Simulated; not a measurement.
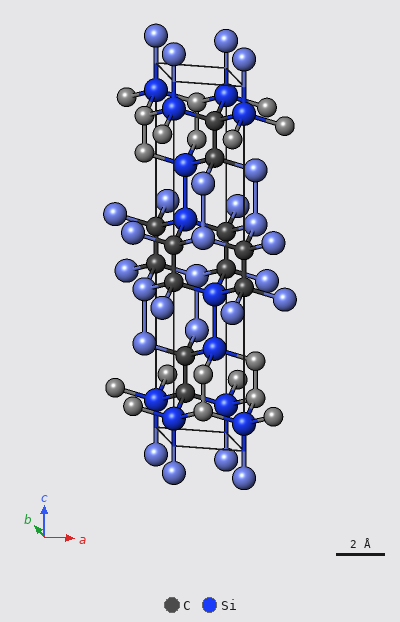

*The input geometry (ball-and-stick view of the cell 3 times as large as that of the calculation, set on its symmetry axes, seen slightly off an axis; neighbours outside the cell are drawn fainter). An atom can appear more than once, as a periodic image.*

Near neighbours in the periodic cell (some may lie outside the picture): C has 1 C at 1.62 Å and 3 Si at 1.90 Å; Si has 3 C at 1.90 Å and 1 Si at 2.38 Å.

**Run report: SiC, Wannier-function calculation**

The run: Wannier-function calculation of SiC (4 atoms in the cell). Method and program: maximally localised Wannier functions of PBE bands, plane waves, PAW, no spin polarisation.

The structure was built on a prototype by a generator. The geometry comes from this level: r2SCAN. It belongs to a series of runs on one base structure; here: anion s p.

The program's output
```
basis.fft_grid_basis auto: the FFT boxes are laid along the combinations [[1, -1, 0], [0, 1, 0], [0, -1, 1]] of the cell's own vectors, 3.083, 5.611 and 3.083 Å long. The dense box has 24×40×24 points. Along the cell's own vectors, as sized, it would have 40×40×40, 2.78 times as many. Of the 12 symmetry operations that the crystal satisfies within crystal.symmetry.tolerance (time reversal apart; of a slab, those that keep its plane) the dense box along the cell's own vectors carries 12, and the one as laid loses 8 of those. basis.fft_grid_basis: typed keeps the cell's own vectors: state it where this run's energies or levels are differenced outside the engine with another run's, or held beside a run that keeps those vectors. Those combinations have planes normal to reciprocal vector 3, as the cell's own vectors have. Each planar average written beside output.write_density, output.write_potential has a row for each plane of the box: 24. The volumetric files lie along those combinations, not along the cell's own vectors: a cube or XSF file states them, and fields.json those of NumPy files.
scf.n_extra_bands = 6 over 8 filled bands (N_el = 16.0): the run solves 14 bands
Engine: dft, aarch64-unknown-linux-gnu
Pseudopotentials: kind: paw
Pseudopotential: C, paw, valence charge 4, recommended cutoff 420 eV (normal), C.paw
Pseudopotential: Si, paw, valence charge 4, recommended cutoff 420 eV (normal), Si.paw
Functional definition: PBE
  parameter kappa = 0.804
  parameter beta = 0.06672455060314922
  exchange = pbe_x(kappa = kappa, mu = beta*pi^2/3)
  correlation = pbe_c(beta = beta)
Crystal: 4 atoms, lattice volume = 43.807 Å³
Basis set: ecut = 420 eV, 845 PW (Γ), FFT grids on a1−a2, a2, −a2+a3
Bands: 14, of which v1, the nominal top of the filled ones, is band 8 counted from 1 (7 counted from 0)
Symmetry: 12 space group operations
Space group: R-3m (ITA 166), of the structure as read, at distance tolerance 3.5e-5 Å
k-points: 65 of 512
Non-local potential: C, projectors of the file, l = 0: 2, l = 1: 2, l = 2: 1
Non-local potential: Si, projectors of the file, l = 0: 2, l = 1: 2, l = 2: 2
PAW form: soft (Blöchl's): semilocal exchange-correlation on the pseudo side does not see the compensation charge
PAW one-centre angular grid: C, 110 points (default); XC on 64 Gauss nodes
PAW one-centre angular grid: Si, 110 points (default); XC on 64 Gauss nodes
Initial density: superposition of atomic densities (neutral atoms: chi_scale 0, normalization atom), corrected by the library's trained network
Initial wavefunctions: pseudopotential atomic-orbital guess
Functional: x = pbe(κ = 0.804, μ = 0.2195149727645171), c = pbe(β = 0.06672455060314922)
SCF iter   1: F=—  HF=-1772.983393 eV  |F-HF|=—  |Δ(HF+E_count)|=         —  Δρ=3.90e-3  dr2=1.68e-2  ethr=1.77e-3  ⟨swp⟩=4.6  Hψ=4886  notcnv=0  defer=258
preconditioner: auto → none  [insulator: Δε(μ)=0.577 eV  Ē_g=12.349 eV  n_scr=2 (ndim 8)  ℏωp=22.4 eV  f_vac=0.000  ε∞_Penn≈4.3]
SCF iter   2: F=—  HF=-1772.981365 eV  |F-HF|=—  |Δ(HF+E_count)|=   2.03e-3  Δρ=2.95e-3  dr2=7.17e-3  ethr=1.05e-4  ⟨swp⟩=2.3  Hψ=1726  notcnv=0  defer=260
SCF iter   3: F=—  HF=-1772.980073 eV  |F-HF|=—  |Δ(HF+E_count)|=   1.29e-3  Δρ=1.11e-3  dr2=7.89e-4  ethr=4.48e-5  ⟨swp⟩=2.0  Hψ=1244  notcnv=0  defer=260
SCF iter   4: F=—  HF=-1772.980151 eV  |F-HF|=—  |Δ(HF+E_count)|=   7.77e-5  Δρ=3.65e-4  dr2=5.90e-5  ethr=4.93e-6  ⟨swp⟩=2.6  Hψ=1300  notcnv=0  defer=260
SCF iter   5: F=—  HF=-1772.980181 eV  |F-HF|=—  |Δ(HF+E_count)|=   3.03e-5  Δρ=8.36e-5  dr2=2.12e-6  ethr=3.69e-7  ⟨swp⟩=2.5  Hψ=1302  notcnv=0  defer=109
SCF iter   6: F=-1772.980184 eV  HF=-1772.980184 eV  |F-HF|=6.62e-8  |Δ(HF+E_count)|=   2.23e-6  Δρ=1.59e-5  dr2=6.52e-8  ethr=6.25e-10  ⟨swp⟩=6.6  Hψ=5168  notcnv=0
SCF 1 converged in 6 iterations: F = -1772.980184 eV  dr2 = 6.52e-8
  greatest PAW one-centre occupation: 0.637 electrons in one spin orbital (limit 2), on the C atom at site 3 (counted from 0), in its partial waves of l = 0
NSCF: frozen V_eff on 73 k-points
NSCF: frozen V_eff on 16 k-points
the Wannier pass solved 16 of the 64 points of its mesh, and has the states at the others by symmetry: states obtained by the crystal's operations at points that were solved too leave a residual of 2.18e-13 eV (read by the count's bands and the next), within 8.33e-6 eV
NSCF: frozen V_eff on 16 k-points
the Wannier pass solved 16 of the 64 points of its mesh, and has the states at the others by symmetry: states obtained by the crystal's operations at points that were solved too leave a residual of 2.53e-13 eV (read by the count's bands and the next), within 8.33e-6 eV
SCF converged after 6 iterations
Free energy (F): -1772.980184 eV
Harris-Foulkes:  -1772.980184 eV  (|F-HF|=6.62e-8)
Internal energy: -1772.980184 eV  (E = F + TS)
E sigma→0 (E₀):  -1772.980184 eV
Fermi energy:    9.762530 eV
--- Per-component energies (eV) ---
  E_band       = 48.408530
  E_kinetic    = 267.018995
  E_local      = -260.981688  (includes V_loc(G=0)·N_el)
  E_nonlocal   = 104.491828
  E_hartree    = 86.248882
  E_xc         = -209.378547
  E_vxc        = -216.552971  (∫ρ·V_xc dr)
  E_paw        = -1223.927288  (= ΣΔE_a)
  E_vpaw       = -18.065431  (= ΣTr[D̂ρ^β])
  E_aug_tail   = 0.000026  (compensation charges beyond the density's cutoff)
  E_ewald      = -536.452392
  E_smearing   = -0.000000  (= −TS)
  E_closure    = -0.000000  (closes the sum)
  Σ components = -1772.980184   (vs F -1772.980184, Δ=0.00e0)
--- Band table (eV; the first three rows and the last of 65) ---
  k-point 0: bands = ["-6.7139", "-2.8353", "0.2426", "7.1789", "7.1789", "8.8014", "9.7625", "9.7625", "13.3262", "13.4856", "15.8196", "15.8196", "16.1295", "16.2676"]
  k-point 1: bands = ["-6.4575", "-2.6125", "0.5050", "5.9896", "6.8838", "8.5374", "8.6729", "9.3646", "13.6061", "14.1745", "14.9267", "15.9441", "16.2692", "16.8710"]
  k-point 2: bands = ["-5.7185", "-1.9681", "1.1400", "3.8955", "6.2853", "6.2886", "8.0334", "8.6094", "12.8575", "14.1155", "14.8546", "16.3658", "16.9619", "17.5270"]
  k-point 64: bands = ["-6.3665", "-4.1424", "3.4004", "4.9465", "7.1809", "7.1809", "9.7022", "9.7022", "13.3292", "15.3590", "15.5025", "15.5025", "17.0604", "17.6716"]
Wannier search: line search 1 of at most 3000: gauge-dependent spread (as the search counts it) 3.5765699 Å², largest recent change 1.1e0 Å² and fall left 2.2e-2 Å² against conv_tol 1.0e-8 Å², 0 stops escaped
WARN: [file] a band of the set crosses the run's gap, since the projections lie in filled bands at some points and in empty ones at others. For the bands on one side, type output.wannier.disentanglement.window
```

File rho_z.tsv
```
# z_ang	rho[e/angstrom^3]
# format = dft-planar-average/11
# lattice	1.541587783	0.890036121	5.321227324
# lattice	-1.541587783	0.890036121	5.321227324
# lattice	0.000000000	-1.780072243	5.321227324
# sites	4
# site	6	0.000000000	-0.000000000	7.170743371
# site	14	0.000000000	-0.000000000	14.773973561
# site	14	0.000000000	-0.000000000	1.189708413
# site	6	0.000000000	-0.000000000	8.792938603
0.000000	2.440309e-1
0.233795	2.483005e-1
0.467589	2.606392e-1
0.701384	2.798919e-1
0.935178	3.046870e-1
1.168973	3.337004e-1
1.402768	3.654943e-1
1.636562	3.979363e-1
1.870357	4.279348e-1
2.104152	4.523623e-1
2.337946	4.694817e-1
2.571741	4.792622e-1
2.805535	4.824023e-1
3.039330	4.792622e-1
3.273125	4.694817e-1
3.506919	4.523623e-1
3.740714	4.279348e-1
3.974509	3.979363e-1
4.208303	3.654943e-1
4.442098	3.337004e-1
4.675892	3.046870e-1
4.909687	2.798919e-1
5.143482	2.606392e-1
5.377276	2.483005e-1
```

File wannier.spreads.toml
```
omega_i_ang2 = 11.403785837159063
omega_d_ang2 = 0.02847411164432948
omega_od_ang2 = 1.9632658051232845
omega_total_ang2 = 13.395525753926677
least_projectability = 0.4092231954958297
b_vectors_match_mmn = true
n_iter = 36
converged = true
rejected_fitted_steps = 0

[[wannier]]
r = [0.541672352583768, 0.3127347060119425, 6.907707203362801]
spread = 1.0449195995894414

[[wannier]]
r = [0.000000011142843414386915, -0.625469353651455, 6.907707139084531]
spread = 1.0449196296403898

[[wannier]]
r = [-0.5416723596621079, -0.31273465037966885, 9.055974802193814]
spread = 1.0449196554017277

[[wannier]]
r = [-0.541672347184326, 0.31273466020678525, 6.907707150693382]
spread = 1.0449196678926995

[[wannier]]
r = [0.5416723119670169, -0.312734687834261, 9.055974909979799]
spread = 1.0449197102774974

[[wannier]]
r = [0.000000010427270534605946, 0.6254693257006223, 9.05597488620753]
spread = 1.0449197130176913

[[wannier]]
r = [-0.00000002142201951710641, -0.0000000102001353008932, 7.171411117809835]
spread = 3.5630038391406558

[[wannier]]
r = [0.00000003061665987739678, 0.000000011106253538876359, 8.792270658195422]
spread = 3.5630039389670713

[[curvature_check]]
after_line_search = 20
omega_tilde_before_ang2 = 2.666485791505299
krylov_steps = 40
lowest_ritz_value_ang2 = -1.2060942716085619
residual_ang2 = 8.021215797275106e-18
settled = true
first_negative_step = 3
curvature_along_ang2 = -1.2043612038271718
angle_rad = 0.7745356816185942
omega_tilde_after_ang2 = 2.3034838434512306
outcome = "escaped"

[[curvature_check]]
after_line_search = 36
omega_tilde_before_ang2 = 1.991739916767614
krylov_steps = 31
lowest_ritz_value_ang2 = 0.41699191456188334
residual_ang2 = 6.024276786359803e-9
settled = true
outcome = "no-negative-curvature"
```

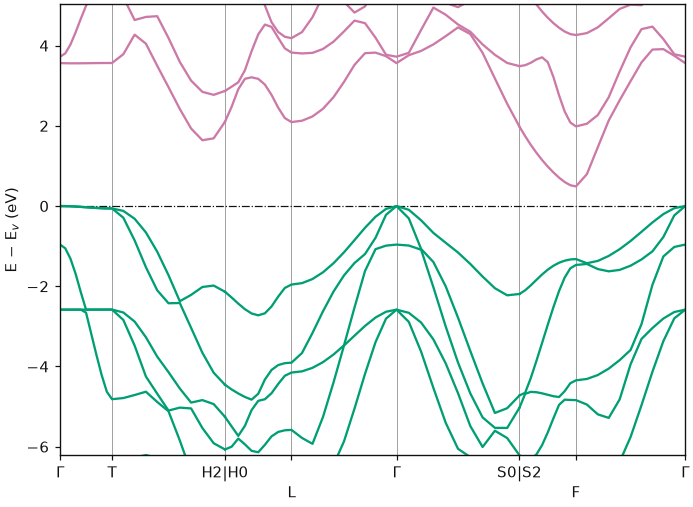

*Band structure along Γ–T–H2|H0–L–Γ–S0|S2–F–Γ, with energies from the valence-band top.*

There is a gap of 0.49 eV on this path, indirect, from Γ to F.

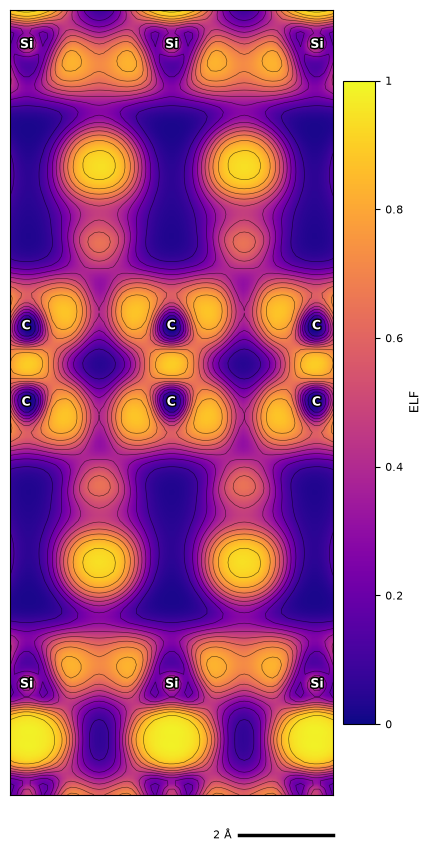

*ELF on the (100) plane of the conventional cell.*

C–C (1.62 Å): the ELF peaks at about 0.90 between the atoms, as expected for localised, shared-pair bonding. In a PAW calculation such maps are meaningful between the atoms, not at the nuclei.

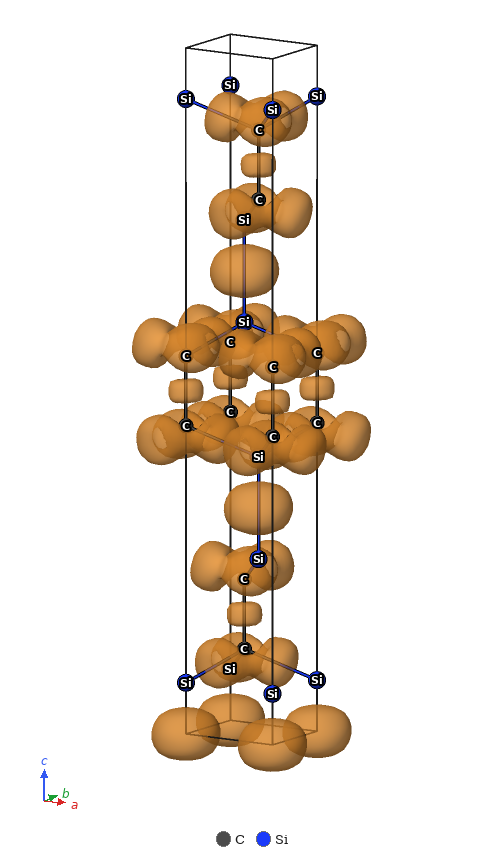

*Isosurface of the ELF at 0.75 (orange), seen slightly off an axis. Core shells and regions of very low density are left out. Sticks mark near contacts. The outline is the cell set on symmetry axes.*

Along the contacts the grid gives the following. Si–C (1.90 Å): the ELF peaks at about 0.95 between the atoms (a covalent bond).

This output came from the following input.

Input
```yaml
crystal:
  lattice:
    - [1.5415877827, 0.8900361213, 5.3212273245]
    - [-1.5415877827, 0.8900361213, 5.3212273245]
    - [0.0, -1.7800722426, 5.3212273245]
  atoms:
    - { symbol: C, position: [0.449191069, 0.449191069, 0.449191069] }
    - { symbol: Si, position: [0.9254740595, 0.9254740595, 0.9254740595] }
    - { symbol: Si, position: [0.0745259405, 0.0745259405, 0.0745259405] }
    - { symbol: C, position: [0.550808931, 0.550808931, 0.550808931] }
kpoints:
  mp_grid: { grid: [8, 8, 8] }
  band_path:
    path:
      - [[0.0, 0.0, 0.0], [0.5, 0.5, 0.5], [0.8146824081126, 0.1853175918874, 0.5]]
      - [[0.5, -0.1853175918874, 0.1853175918874], [0.5, -6.649549102373e-17, -1.797558666674e-16], [0.0, 0.0, 0.0], [0.3426587959437, -0.3426587959437, -9.104535759398e-17]]
      - [[0.6573412040563, 1.717714269325e-17, 0.3426587959437], [0.5, 1.181788463207e-16, 0.5], [0.0, 0.0, 0.0]]
    npoints: 10
hamiltonian:
  xc: pbe
scf:
  occupations: { method: fixed }
  n_extra_bands: 6
output:
  forces: false
  stress: false
  eigenvalues: true
  wannier:
    kmesh: [4, 4, 4]
    projections: [{ species: C, l: s, shell: 2 }, { species: C, l: p, shell: 2 }]
    minimise: true
    write_hr: true
    conv_tol: 1.0e-08
    max_iter: 3000
  write_density: true
  write_potential: true
  elf: true
  volumetric_format: npy
```

File wannier.win
```
! dft wannier90 interface
! projections by site (counted from 0) and shell: 0 2S, 3 2S, 0 2P, 3 2P
! states of the run's bands (counted from 1): combinations of 1-15
! their least projectability: 0.4092
num_bands = 8
num_wann  = 8
num_iter  = 2000
conv_tol = 1e-8
conv_window = 5
guiding_centres = true
ws_search_size = 3 2 2
write_hr = true

begin unit_cell_cart
Ang
       1.5415877826815683       0.8900361213106412             5.3212273245
      -1.5415877826815683       0.8900361213106412             5.3212273245
                      0.0      -1.7800722426212832             5.3212273245
end unit_cell_cart

begin atoms_frac
C                0.449191069              0.449191069              0.449191069
Si              0.9254740595             0.9254740595             0.9254740595
Si              0.0745259405             0.0745259405             0.0745259405
C                0.550808931              0.550808931              0.550808931
end atoms_frac

mp_grid = 4 4 4
```

Run as:
```bash
dft run input.yaml --threads 4 --pin off --max-ram 3686MiB --backend cpu --events-out ev --progress --plain --runs-dir out
```

Summary

- outcome: converged
- space group (tolerance 0.01 Å): R-3m (166)
- electrons treated: 16
- free energy: −1772.9802 eV
- total spread of the Wannier functions: 13.396 Å²
- Fermi energy: 9.763 eV
- gap on the k-point mesh: 0.49 eV
- hardware: 4 threads of Arm Neoverse V1, 24 GiB of memory available, shared host
- wall time: 1.8 s (CPU time 5.7 s)
- peak memory: 0.33 GiB
